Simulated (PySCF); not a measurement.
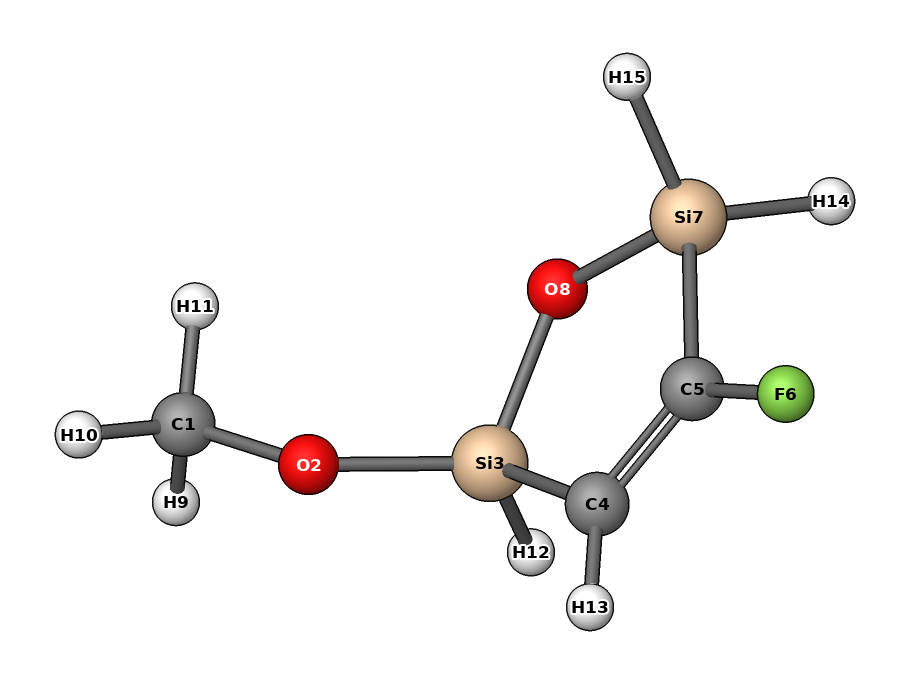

The questions are on Hirshfeld charges. The geometry was computed by an optimisation with GFN2-xTB. No frequency run is at hand to confirm it as a minimum. Method: PBE0/pcSseg-1, gas phase (PySCF 2.14.0).

Which atom carries the highest charge (most positive or least negative)?

Si3 (0.46 e).

And the lowest?

O8 (−0.32 e).

List the Hirshfeld charges.

| atom | value (e) |
| --- | --- |
| C1 | −0.03 |
| O2 | −0.22 |
| Si3 | 0.46 |
| C4 | −0.17 |
| C5 | 0.00 |
| F6 | −0.10 |
| Si7 | 0.41 |
| O8 | −0.32 |
| H9 | 0.04 |
| H10 | 0.05 |
| H11 | 0.05 |
| H12 | −0.08 |
| H13 | 0.05 |
| H14 | −0.07 |
| H15 | −0.07 |

The geometry is semi-empirical. Around Si such bond lengths and angles can be off by a tenth of an ångström or more and by several degrees, and values that hang on the shape move with them.

Timing: the PBE0/pcSseg-1 NMR shielding run behind this (15 atoms in its input) needed 31 s of wall time on one thread of Arm Neoverse V1, with a peak memory of 0.89 GiB. The host was shared, so the time is rough.
